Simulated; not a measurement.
# Cd2Fe: from a guess to a relaxed structure, part 2 of 3

The task: take a trial cell of Cd2Fe to zero force and stress.

DFT PBE, scalar-relativistic, plane waves, PAW. The steps go on from the part before.

### Step 4. Full relaxation

The end of the coarse run is made exact in the group found at a tolerance of 0.06 Å and reduced to its primitive cell.

File input.yaml:

```yaml
crystal:
  lattice:
    - [0.0, 3.1788047855, 3.1788047855]
    - [3.1788047855, 0.0, 3.1788047855]
    - [3.1788047855, 3.1788047855, 0.0]
  atoms:
    - { symbol: Cd, position: [0.25, 0.25, 0.25] }
    - { symbol: Cd, position: [0.75, 0.75, 0.75] }
    - { symbol: Fe, position: [0.0, 0.0, 0.0], spin: 3.03 }
basis:
  ecutwfc: 420
kpoints:
  mp_grid: { grid: [12, 12, 12] }
hamiltonian:
  xc: pbe
scf:
  occupations: { method: gaussian, width: 0.1 }
output:
  forces: true
  stress: true
  eigenvalues: true
  populations: true
  write_density: true
  write_potential: true
  elf: true
  volumetric_format: npy
magnetization:
  spin_polarized: true
relax:
  adjacent_minimum: "off"
  f_tol: 0.01
  max_steps: 80
  cell: { stress_tol: 0.05 }
```

The run is started by

```sh
dft run input.yaml --threads 1 --pin off --max-ram 2560MiB --backend cpu --events-out ev --progress --plain --runs-dir out
```

The program printed:

```text
Warning: RAYON_NUM_THREADS=1 ignored (pool sized by the plan → 1); use --threads N
Engine: dft, x86_64-unknown-linux-gnu
Pseudopotentials: kind: paw
Pseudopotential: Cd, paw, valence charge 20, recommended cutoff 420 eV (normal), Cd.paw
Pseudopotential: Fe, paw, valence charge 16, recommended cutoff 420 eV (normal), Fe.paw
Functional definition: PBE
  parameter kappa = 0.804
  parameter beta = 0.06672455060314922
  exchange = pbe_x(kappa = kappa, mu = beta*pi^2/3)
  correlation = pbe_c(beta = beta)
Crystal: 3 atoms, lattice volume = 64.242 Å³
Basis set: ecut = 420 eV, 1243 PW (Γ), exchange–correlation on 64×64×64 points (8 copies of the dense FFT grid, shifted against one another)
Bands: 36, of which v1, the nominal top of the filled ones, is band 28 counted from 1 (27 counted from 0)
Symmetry: 48 space group operations
Space group: Fm-3m (ITA 225), of the structure as read, at distance tolerance 4.0e-5 Å
Magnetic group: BNS 225.116 (UNI 1618), of the structure as read, at distance tolerance 4.0e-5 Å
k-points: 72 of 1728
Non-local potential: Cd, projectors of the file, l = 0: 3, l = 1: 2, l = 2: 2, l = 3: 1
Non-local potential: Fe, projectors of the file, l = 0: 3, l = 1: 2, l = 2: 3, l = 3: 1
PAW form: soft (Blöchl's): semilocal exchange-correlation on the pseudo side does not see the compensation charge
PAW one-centre angular grid: Cd, 590 points (default); XC on 64 Gauss nodes
PAW one-centre angular grid: Fe, 590 points (default); XC on 64 Gauss nodes
Initial density: superposition of atomic densities (chi_scale 0.1, normalization cell)
Starting moments: Σ|m| = 3.03 μB on 1 of 3 sites
Initial wavefunctions: pseudopotential atomic-orbital guess
Functional: x = pbe(κ = 0.804, μ = 0.2195149727645171), c = pbe(β = 0.06672455060314922)
SCF iter   1: F=—  HF=-20987.305894 eV  |F-HF|=—  |Δ(HF+E_count)|=         —  Δρ=2.45e-2 (↑2.45e-2 ↓2.26e-2)  dr2=1.80e0  dr2_m=5.44e-2  M=2.861 μB ∫|m|=3.159 μB  β_m=0.30  ethr=3.10e-3  ⟨swp⟩=5.7  Hψ=18022  notcnv=0  defer=24
Mixer restart at iter 1: flushing history
preconditioner: auto → Kerker (q_TF=auto, 2.667 Å⁻¹)  [metal: Δε(μ)=0.004 eV  Ē_g=10.634 eV  σ=0.100 eV  W_gap=0.02  n_scr=14 (ndim 8)  ℏωp=26.2 eV  f_vac=0.059  D(μ)=3.32/eV (n_scr^D=26)]
spin=Collinear: Kerker preconditioning applied to the charge; magnetization (m = ρ↑ − ρ↓) channel mixes plain (no charge-response kernel on spin).
SCF iter   2: F=—  HF=-20987.617616 eV  |F-HF|=—  |Δ(HF+E_count)|=   3.12e-1  Δρ=1.78e-2 (↑1.36e-2 ↓1.78e-2)  dr2=8.99e-1  dr2_m=2.98e-2  M=2.825 μB ∫|m|=3.151 μB  β_m=0.55  ethr=3.10e-3  ⟨swp⟩=2.0  Hψ=7071  notcnv=0  defer=287
SCF iter   3: F=—  HF=-20987.895229 eV  |F-HF|=—  |Δ(HF+E_count)|=   2.78e-1  Δρ=1.46e-2 (↑5.42e-3 ↓1.46e-2)  dr2=3.24e-1  dr2_m=2.24e-2  M=2.684 μB ∫|m|=3.061 μB  β_m=0.70  ethr=1.61e-3  ⟨swp⟩=2.6  Hψ=8220  notcnv=0  defer=293
SCF iter   4: F=—  HF=-20987.869425 eV  |F-HF|=—  |Δ(HF+E_count)|=   2.58e-2  Δρ=1.17e-2 (↑1.17e-2 ↓3.83e-3)  dr2=6.98e-2  dr2_m=1.17e-2  M=2.624 μB ∫|m|=3.007 μB  β_m=0.71  ethr=5.78e-4  ⟨swp⟩=2.8  Hψ=8193  notcnv=0  defer=297
SCF iter   5: F=—  HF=-20987.880339 eV  |F-HF|=—  |Δ(HF+E_count)|=         —  Δρ=4.23e-3 (↑4.23e-3 ↓3.60e-3)  dr2=2.68e-2  dr2_m=1.31e-4  M=2.635 μB ∫|m|=2.998 μB  β_m=0.71  ethr=1.25e-4  ⟨swp⟩=2.0  Hψ=9879  notcnv=0  defer=321
Mixer restart at iter 5: flushing history
SCF iter   6: F=—  HF=-20987.893022 eV  |F-HF|=—  |Δ(HF+E_count)|=   1.27e-2  Δρ=2.65e-3 (↑2.65e-3 ↓1.04e-3)  dr2=4.26e-3  dr2_m=4.94e-4  M=2.647 μB ∫|m|=3.001 μB  β_m=0.61  ethr=4.79e-5  ⟨swp⟩=2.0  Hψ=9756  notcnv=0  defer=322
SCF iter   7: F=—  HF=-20987.889285 eV  |F-HF|=—  |Δ(HF+E_count)|=   3.74e-3  Δρ=1.88e-3 (↑4.75e-4 ↓1.88e-3)  dr2=2.89e-3  dr2_m=4.47e-4  M=2.661 μB ∫|m|=3.014 μB  β_m=0.80  ethr=7.60e-6  ⟨swp⟩=2.0  Hψ=10598  notcnv=0  defer=325
SCF iter   8: F=—  HF=-20987.890074 eV  |F-HF|=—  |Δ(HF+E_count)|=   7.89e-4  Δρ=4.59e-4 (↑3.43e-4 ↓4.59e-4)  dr2=2.97e-4  dr2_m=7.03e-6  M=2.667 μB ∫|m|=3.017 μB  β_m=0.77  ethr=5.17e-6  ⟨swp⟩=2.0  Hψ=6968  notcnv=0  defer=324
SCF iter   9: F=—  HF=-20987.890021 eV  |F-HF|=—  |Δ(HF+E_count)|=   5.32e-5  Δρ=3.16e-4 (↑1.75e-4 ↓3.16e-4)  dr2=1.31e-4  dr2_m=4.71e-6  M=2.668 μB ∫|m|=3.018 μB  β_m=0.89  ethr=5.30e-7  ⟨swp⟩=2.8  Hψ=9160  notcnv=0  defer=324
SCF iter  10: F=—  HF=-20987.890010 eV  |F-HF|=—  |Δ(HF+E_count)|=   1.13e-5  Δρ=1.04e-4 (↑8.53e-5 ↓1.04e-4)  dr2=3.01e-5  dr2_m=1.37e-7  M=2.669 μB ∫|m|=3.018 μB  β_m=0.94  ethr=2.35e-7  ⟨swp⟩=1.5  Hψ=5401  notcnv=0  defer=324
SCF iter  11: F=—  HF=-20987.890013 eV  |F-HF|=—  |Δ(HF+E_count)|=   3.81e-6  Δρ=2.83e-5 (↑1.69e-5 ↓2.83e-5)  dr2=2.60e-6  dr2_m=4.15e-8  M=2.670 μB ∫|m|=3.019 μB  β_m=0.97  ethr=5.38e-8  ⟨swp⟩=2.3  Hψ=6451  notcnv=0  defer=324
SCF iter  12: F=—  HF=-20987.890014 eV  |F-HF|=—  |Δ(HF+E_count)|=   8.70e-7  Δρ=1.76e-5 (↑5.58e-6 ↓1.76e-5)  dr2=3.30e-7  dr2_m=2.74e-8  M=2.670 μB ∫|m|=3.019 μB  β_m=0.99  ethr=4.64e-9  ⟨swp⟩=2.0  Hψ=5810  notcnv=0  defer=324
SCF iter  13: F=—  HF=-20987.890014 eV  |F-HF|=—  |Δ(HF+E_count)|=   7.01e-8  Δρ=3.08e-6 (↑7.85e-7 ↓3.08e-6)  dr2=5.21e-9  dr2_m=1.79e-9  M=2.670 μB ∫|m|=3.019 μB  β_m=0.99  ethr=5.89e-10  ⟨swp⟩=2.0  Hψ=6055  notcnv=0  defer=324
SCF iter  14: F=-20987.890014 eV  HF=-20987.890014 eV  |F-HF|=1.23e-9  |Δ(HF+E_count)|=   1.93e-9  Δρ=1.15e-6 (↑3.69e-7 ↓1.15e-6)  dr2=1.51e-9  dr2_m=9.96e-11  M=2.670 μB ∫|m|=3.019 μB  ethr=9.30e-12  ⟨swp⟩=9.8  Hψ=29907  notcnv=0
SCF 1 converged in 14 iterations: F = -20987.890014 eV  dr2 = 1.51e-9
relax step   1: F+E_penalty+E_count = -20987.89001431 eV  Δ(F+E_penalty+E_count) = +0.000e0 eV  max|allowed force component| = 1.388e-17 eV/Å  Δτ_max = 0.0000 Å  P = -0.093 GPa  Ω = 64.242 Å³  (14 SCF iters, dr2 threshold 1.00e-7 eV, accepted)
Crystal: 3 atoms, lattice volume = 64.104 Å³
Initial density: handed on by an earlier stage of this run
Starting moments: Σ|m| = 3.03 μB on 1 of 3 sites; this step starts from the density that it was given
Initial wavefunctions: those handed on with the density
iter 1 solved again at ethr=1.14e-8 eV; its pass at ethr=3.10e-3 eV (dr2=6.40e-6 eV) is discarded
SCF iter   1: F=—  HF=-20987.890097 eV  |F-HF|=—  |Δ(HF+E_count)|=         —  Δρ=1.34e-4 (↑1.34e-4 ↓9.63e-5)  dr2=1.59e-5  dr2_m=4.24e-6  M=2.669 μB ∫|m|=3.018 μB  β_m=0.65  ethr=1.14e-8  ⟨swp⟩=2.1  Hψ=22072  notcnv=0
eigensolver tolerance schedule calibrated: the retry pair's looser diagonalisation under-reported the residual by θ = 0.60 (0.11/decade); ethr = c·dr2/N_el runs at the constant in force after the calibration composes with the one it found (an armed cap, an earlier calibration), c = 8.3e-2
preconditioner: auto → Kerker (q_TF=auto, 2.342 Å⁻¹)  [metal: Δε(μ)=0.010 eV  Ē_g=11.264 eV  σ=0.100 eV  W_gap=0.05  n_scr=14 (ndim 8)  ℏωp=26.2 eV  f_vac=0.059  D(μ)=2.72/eV (n_scr^D=14)]
spin=Collinear: Kerker preconditioning applied to the charge; magnetization (m = ρ↑ − ρ↓) channel mixes plain (no charge-response kernel on spin).
SCF iter   2: F=—  HF=-20987.890094 eV  |F-HF|=—  |Δ(HF+E_count)|=   3.74e-6  Δρ=6.70e-5 (↑2.87e-5 ↓6.70e-5)  dr2=4.29e-6  dr2_m=8.14e-7  M=2.668 μB ∫|m|=3.017 μB  β_m=0.54  ethr=1.14e-8  ⟨swp⟩=2.0  Hψ=8942  notcnv=0
SCF iter   3: F=—  HF=-20987.890095 eV  |F-HF|=—  |Δ(HF+E_count)|=   1.52e-6  Δρ=4.54e-5 (↑4.22e-5 ↓4.54e-5)  dr2=1.63e-6  dr2_m=9.32e-7  M=2.668 μB ∫|m|=3.017 μB  β_m=0.77  ethr=6.34e-9  ⟨swp⟩=2.0  Hψ=7931  notcnv=0
SCF iter   4: F=—  HF=-20987.890096 eV  |F-HF|=—  |Δ(HF+E_count)|=   1.01e-6  Δρ=2.98e-5 (↑9.22e-6 ↓2.98e-5)  dr2=1.24e-6  dr2_m=7.53e-8  M=2.667 μB ∫|m|=3.017 μB  β_m=0.82  ethr=2.40e-9  ⟨swp⟩=3.0  Hψ=9007  notcnv=0
SCF iter   5: F=—  HF=-20987.890096 eV  |F-HF|=—  |Δ(HF+E_count)|=   1.28e-7  Δρ=1.11e-5 (↑1.11e-5 ↓7.14e-6)  dr2=1.26e-7  dr2_m=1.10e-8  M=2.667 μB ∫|m|=3.016 μB  β_m=0.84  ethr=1.84e-9  ⟨swp⟩=2.1  Hψ=8538  notcnv=0
SCF iter   6: F=—  HF=-20987.890096 eV  |F-HF|=—  |Δ(HF+E_count)|=   1.44e-8  Δρ=6.18e-6 (↑4.64e-6 ↓6.18e-6)  dr2=4.99e-8  dr2_m=8.91e-10  M=2.667 μB ∫|m|=3.016 μB  β_m=0.92  ethr=1.86e-10  ⟨swp⟩=2.0  Hψ=7493  notcnv=0
SCF iter   7: F=—  HF=-20987.890096 eV  |F-HF|=—  |Δ(HF+E_count)|=   4.19e-8  Δρ=1.06e-6 (↑1.06e-6 ↓9.53e-7)  dr2=2.09e-9  dr2_m=3.70e-10  M=2.667 μB ∫|m|=3.016 μB  β_m=0.96  ethr=7.37e-11  ⟨swp⟩=2.0  Hψ=8969  notcnv=0
SCF iter   8: F=-20987.890096 eV  HF=-20987.890096 eV  |F-HF|=8.37e-11  |Δ(HF+E_count)|=   1.69e-9  Δρ=6.80e-7 (↑2.93e-7 ↓6.80e-7)  dr2=3.38e-10  dr2_m=9.59e-11  M=2.667 μB ∫|m|=3.016 μB  ethr=3.08e-12  ⟨swp⟩=4.0  Hψ=25140  notcnv=0
SCF 2 converged in 8 iterations: F = -20987.890096 eV  dr2 = 3.38e-10
relax step   2: F+E_penalty+E_count = -20987.89009600 eV  Δ(F+E_penalty+E_count) = -8.169e-5 eV  max|allowed force component| = 8.481e-17 eV/Å  Δτ_max = 0.0000 Å  P = +0.027 GPa  Ω = 64.104 Å³  energy of the carried Pulay correction = +5.285e-5 eV  (8 SCF iters, dr2 threshold 2.18e-8 eV, accepted)
Initial wavefunctions: pseudopotential atomic-orbital guess (no wavefunctions were taken with the density)
iter 1 solved again at ethr=1.34e-8 eV; its pass at ethr=3.10e-3 eV (dr2=7.49e-6 eV) is discarded
SCF iter   1: F=—  HF=-20987.890040 eV  |F-HF|=—  |Δ(HF+E_count)|=         —  Δρ=2.80e-6 (↑2.80e-6 ↓2.80e-6)  dr2=3.31e-9  dr2_m=1.32e-10  M=2.667 μB ∫|m|=3.016 μB  β_m=0.65  ethr=1.34e-8  ⟨swp⟩=3.6  Hψ=32999  notcnv=0
preconditioner: auto → Kerker (q_TF=auto, 2.342 Å⁻¹)  [metal: Δε(μ)=0.008 eV  Ē_g=11.266 eV  σ=0.100 eV  W_gap=0.05  n_scr=14 (ndim 8)  ℏωp=26.2 eV  f_vac=0.059  D(μ)=2.73/eV (n_scr^D=14)]
spin=Collinear: Kerker preconditioning applied to the charge; magnetization (m = ρ↑ − ρ↓) channel mixes plain (no charge-response kernel on spin).
SCF iter   2: F=—  HF=-20987.890044 eV  |F-HF|=—  |Δ(HF+E_count)|=   4.06e-6  Δρ=1.49e-6 (↑1.49e-6 ↓1.30e-6)  dr2=2.41e-9  dr2_m=6.10e-11  M=2.667 μB ∫|m|=3.016 μB  β_m=0.53  ethr=5.90e-12  ⟨swp⟩=2.7  Hψ=9539  notcnv=0
SCF iter   3: F=—  HF=-20987.890044 eV  |F-HF|=—  |Δ(HF+E_count)|=  1.46e-11  Δρ=6.56e-7 (↑6.19e-7 ↓6.56e-7)  dr2=2.43e-10  dr2_m=5.11e-11  M=2.667 μB ∫|m|=3.016 μB  β_m=0.60  ethr=4.30e-12  ⟨swp⟩=2.0  Hψ=7896  notcnv=0
SCF iter   4: F=-20987.890044 eV  HF=-20987.890044 eV  |F-HF|=2.55e-11  |Δ(HF+E_count)|=  7.28e-11  Δρ=1.36e-7 (↑1.26e-7 ↓1.36e-7)  dr2=2.42e-11  dr2_m=3.39e-12  M=2.667 μB ∫|m|=3.016 μB  ethr=1.00e-12  ⟨swp⟩=3.6  Hψ=22261  notcnv=0
SCF 3 converged in 4 iterations: F = -20987.890044 eV  dr2 = 2.42e-11
relax step   3: F+E_penalty+E_count = -20987.89004444 eV  Δ(F+E_penalty+E_count) = +5.156e-5 eV  max|allowed force component| = 6.014e-17 eV/Å  Δτ_max = 0.0000 Å  P = +0.028 GPa  Ω = 64.104 Å³  stress off target by 2.75e-2 GPa  SCF on the basis re-selected at this cell (its energy is not comparable with the rows above)  (4 SCF iters)
basis re-selected at this cell: Δ(F+E_penalty+E_count) = +5.156e-5 eV, ΔP = +0.000 GPa vs the last step (what re-selecting the basis moved, of the pressure what is left beyond the Pulay correction that the steps carried, after the strain that the cell walked since its last selection, with what the two solves' SCF thresholds leave and, on support functions, any second-order correction that the steps lacked; it is no measure of the basis error at this ecutwfc). This SCF's stress stands 2.75e-2 GPa from its target on what of the cell is left free (relax.cell.stress_tol is 5.00e-2 GPa) and its largest allowed force component is 6.01e-17 eV/Å (relax.f_tol is 1.00e-2 eV/Å): within both
SCF converged after 4 iterations
Magnetization: 2.6669 μB (29.3335 up, 26.6665 down)
Absolute magnetization: 3.0181 μB (∫|ρ↑−ρ↓|, with the PAW one-centre terms)
Spin contamination: 0.1510 ħ² per cell (⟨S²⟩ above its minimum at these occupations)
Per-site moments (μB) at R_I (Å): [(-0.02211084096854224, 1.1347631942973215), (-0.022110840968542267, 1.1347631942973209), (2.7137488900464453, 1.1347631942973209)]
Free energy (F): -20987.890044 eV
Harris-Foulkes:  -20987.890044 eV  (|F-HF|=2.55e-11)
Internal energy: -20987.876407 eV  (E = F + TS)
E sigma→0 (E₀):  -20987.883225 eV
Entropy (-TS):   -0.013638 eV (-4.546 meV/atom)
Fermi energy:    12.393876 eV
--- Per-component energies (eV) ---
  E_band       = -1170.147981
  E_kinetic    = 1356.427952
  E_local      = -9142.220006  (includes V_loc(G=0)·N_el)
  E_nonlocal   = 289.758487
  E_hartree    = 4150.119425
  E_xc         = -469.613956
  E_vxc        = -592.688630  (∫ρ·V_xc dr)
  E_paw        = -9534.110515  (= ΣΔE_a)
  E_vpaw       = -1381.665517  (= ΣTr[D̂ρ^β])
  E_aug_tail   = 0.001016  (compensation charges beyond the density's cutoff)
  E_ewald      = -7638.238808
  E_smearing   = -0.013638  (= −TS)
  E_closure    = 0.000000  (closes the sum)
  Σ components = -20987.890044   (vs F -20987.890044, Δ=0.00e0)
--- Forces (eV/Å), atoms counted from 1 ---
  atom   1  Cd    -0.00000000    -0.00000000     0.00000000
  atom   2  Cd     0.00000000     0.00000000    -0.00000000
  atom   3  Fe     0.00000000    -0.00000000    -0.00000000
  max |Σ_I F_I| component: 2.78e-17 eV/Å
--- Stress (GPa, compression-positive) ---
        0.027510       0.000000       0.000000
        0.000000       0.027510       0.000000
        0.000000       0.000000       0.027510
  P = ⅓ Tr σ = 0.0275 GPa (0.275 kbar)
--- Band table (eV; the first three rows and the last of 144) ---
  k-point 0 ↑: bands = ["-90.1489", "-90.1468", "-75.9794", "-51.1988", "-51.1988", "-51.1988", "-51.1860", "-51.1860", "-51.1860", "-42.0560", "-42.0560", "-42.0560", "3.3503", "3.3503", "3.5593", "3.5593", "3.5593", "4.2447", "4.2447", "4.2447", "4.5868", "4.6165", "4.6165", "9.8506", "9.8506", "9.8506", "9.8881", "9.8881", "16.9750", "16.9750", "16.9750", "17.0571", "18.0072", "18.0072", "18.0072", "19.3821"]
  k-point 1 ↑: bands = ["-90.1488", "-90.1468", "-75.9794", "-51.1986", "-51.1985", "-51.1985", "-51.1862", "-51.1862", "-51.1862", "-42.0560", "-42.0560", "-42.0560", "3.3691", "3.3691", "3.5595", "3.5723", "3.5723", "4.2351", "4.2351", "4.2378", "4.5906", "4.5906", "4.6764", "9.8025", "9.8641", "9.8641", "9.8881", "9.8881", "15.5972", "16.7196", "16.7196", "17.3565", "18.2501", "18.2501", "18.6532", "19.6779"]
  k-point 2 ↑: bands = ["-90.1487", "-90.1469", "-75.9794", "-51.1980", "-51.1979", "-51.1979", "-51.1868", "-51.1868", "-51.1868", "-42.0561", "-42.0560", "-42.0560", "3.4245", "3.4245", "3.5663", "3.6103", "3.6103", "4.2062", "4.2062", "4.2081", "4.5165", "4.5165", "4.9473", "9.6630", "9.8401", "9.8401", "9.9496", "9.9496", "14.0478", "16.2992", "16.2992", "17.2553", "18.4681", "18.4681", "19.2159", "19.7407"]
  k-point 71 ↓: bands = ["-90.1349", "-90.1349", "-73.0087", "-51.1892", "-51.1891", "-51.1809", "-51.1809", "-51.1727", "-51.1727", "-39.1448", "-39.1448", "-39.1446", "3.5941", "3.5941", "3.5975", "3.7230", "3.9812", "3.9812", "4.0944", "4.1747", "4.1747", "4.1798", "9.3566", "9.3566", "10.1530", "10.6583", "12.3515", "12.4240", "12.4240", "13.0911", "13.6632", "18.7075", "18.7075", "19.9250", "20.5552", "24.7480"]
--- Relaxed structure (2 steps of the walk, 2 accepted, 1 SCFs on fresh bases) ---
  F+E_penalty+E_count = -20987.89004444 eV   max|allowed force component| = 6.014e-17 eV/Å   (the final SCF, on the basis selected at the relaxed cell)
  cell:  # Å, volume = 64.1035 Å³
    - [-5.095372032895589e-35, 3.176513142758973, 3.176513142758973]
    - [3.176513142758973, -4.458450528783641e-35, 3.176513142758973]
    - [3.176513142758973, 3.176513142758973, -4.458450528783641e-35]
  atoms:
    - { symbol: Cd, position: [0.25, 0.25, 0.25] }
    - { symbol: Cd, position: [0.7500000000000001, 0.7500000000000001, 0.7500000000000001] }
    - { symbol: Fe, position: [9.308879632898022e-35, -1.1054951970820137e-34, -8.803991246028976e-35] }
--- Löwdin populations: 3 sites ---
  site symbol       q [e]    m [muB]
     0     Cd     19.3698     0.0075
     1     Cd     19.3698     0.0075
     2     Fe     16.1651     2.7884
  spilling = 0.019561 (of n_electrons = 56.000000)
```

Wall time 44 s (1 thread of Intel Xeon 6975P-C (Granite Rapids), shared host); peak memory 0.59 GiB.

The steps of the relaxation:

```csv
step,E - E(step 1) (eV/cell),largest force component (eV/Å),pressure (GPa),volume (Å³)
1,0.0000,0.0000,-0.09,64.24
2,-0.0001,0.0000,0.03,64.10
3,0.0000,0.0000,0.03,64.10
```

Step 1 is the start. Step 3 repeats the geometry before it on a plane-wave basis chosen anew for that cell, so its energy need not be comparable with the rows above.

Lengths and angles in the start's conventional setting:

|  | before | after | change |
| --- | --- | --- | --- |
| a (Å) | 6.358 | 6.353 | -0.1 % |
| b (Å) | 6.358 | 6.353 | -0.1 % |
| c (Å) | 6.358 | 6.353 | -0.1 % |
| volume (Å³/atom) | 21.41 | 21.37 | -0.2 % |
| shortest distance (Å) | 2.753 | 2.751 | -0.1 % |
| space group (0.01 Å) | Fm-3m | Fm-3m | same |

The run keeps the 48 symmetry operations of the start, so it could not have lowered the symmetry.

Per atom:

| atom | moment in the atom's sphere (μB) | Löwdin electrons |
| --- | --- | --- |
| Cd1 | -0.02 | 19.37 |
| Cd2 | -0.02 | 19.37 |
| Fe3 | 2.71 | 16.17 |

The Löwdin counts miss 1.10 of the 56 electrons, which the atomic orbitals do not span, so they are no charges.

Axes a, b and c in the maps are those of this run's conventional cell (a, b, c = 6.353, 6.353, 6.353 Å).

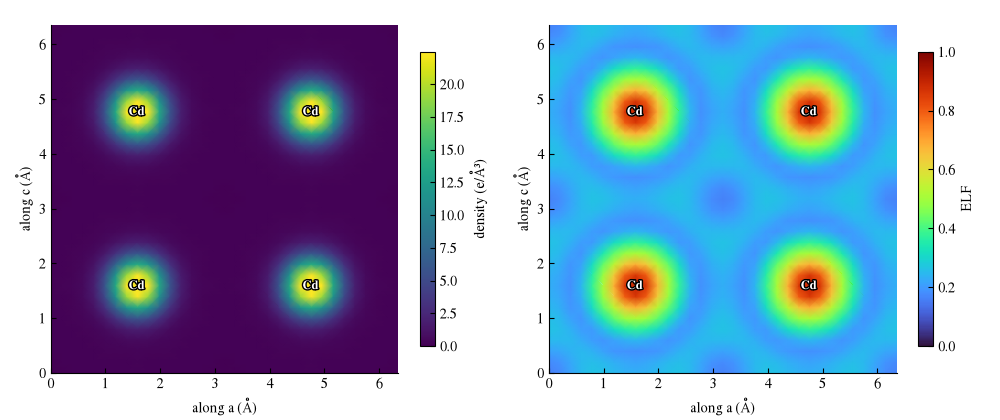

Density (left) and ELF (right) in a lattice plane of the grid's cell (edges 6.35 and 6.35 Å, at 0.250 of the third edge), which holds Cd. Only atoms in the plane are labelled; the density scale stops at 22.47 e/Å³. Both are smooth fields of the valence electrons: close to the nuclei they are not physical.

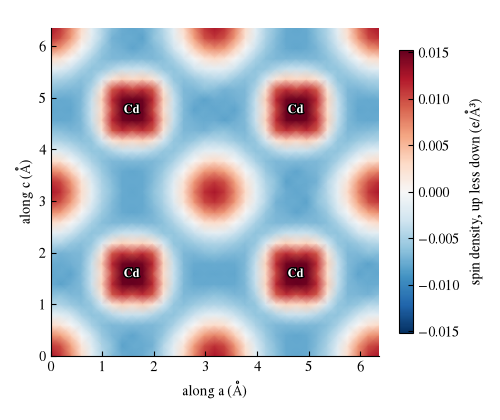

Spin density in a lattice plane of the grid's cell (edges 6.35 and 6.35 Å, at 0.250 of the third edge), which holds Cd.

(Continued in part 3 of 3.)
